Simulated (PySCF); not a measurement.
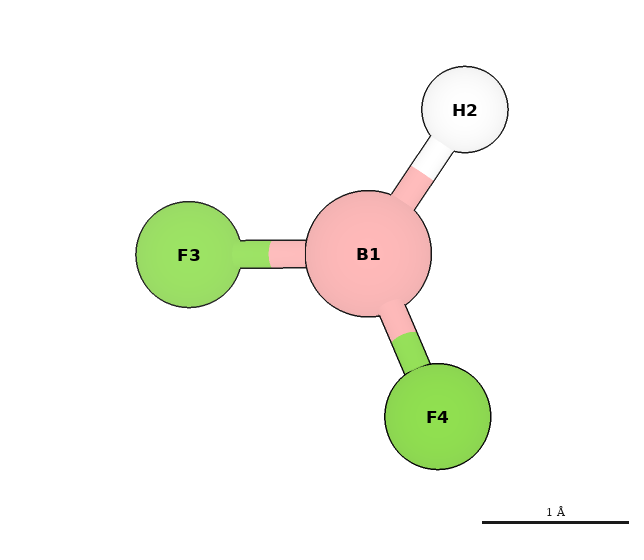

The atoms are numbered. Computed geometry: PBE0-D4/def2-TZVP optimisation. No frequency run is at hand to confirm it as a minimum.

Estimate the angles H2–B1–F3, F3–B1–F4.

```json
{"angle": "H2–B1–F3", "degrees": "121.0"}
{"angle": "F3–B1–F4", "degrees": "118.1"}
```

Time and hardware: a run of the PBE0-D4/def2-TZVP relaxation behind this (4 atoms in its input) needed 15 s of wall time on 4 threads of Arm Neoverse V1. The host was shared with other jobs, which can slow a run.
